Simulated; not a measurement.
BiSb (model cell, started as wurtzite), space group P6_3mc: partial phonon density of states against wavenumber.

Level of theory: DFT PBEsol, scalar-relativistic, plane waves, PAW. Run with cutoff 420 eV, 10×10×6 k-mesh, 2×2×2 q-mesh, Methfessel-Paxton occupations, smearing width 0.2 eV. The program's warnings: phonon interpolation lacks quadrupole term and vibrations at or below zero. With no gap, or one that is small against the smearing, the frequencies hang on the k mesh and the smearing, most of all near Kohn anomalies. Spin-orbit coupling is left out, which can matter for the heavy elements here. The starting cell was built on a prototype and not taken from a measurement, so the phase need not exist.

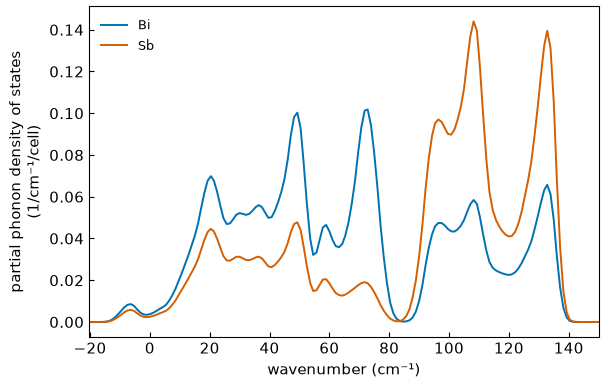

Partial phonon density of states, plotted against wavenumber.

Question: Read off the main features.

Distinct peaks of the partial phonon density of states (Bi) stand at 20.4, 49.3, 72.8, 108.2 and 132.8 cm⁻¹; the one at 72.8 cm⁻¹ is strongest. The top quarter of the spectrum is 68 % motion of Sb, the lightest element.

Cost of the run (DFPT phonons, PBEsol, BiSb, 4 atoms, k-mesh 10×10×6, cutoff 420 eV, q-mesh 2×2×2): 7 min of wall time on 4 threads of Arm Neoverse V2, shared host.

[Hosts, paths, dates, database ids (printed as entryN), source tags and the programs' standing remarks are cut or masked in the printed files.]
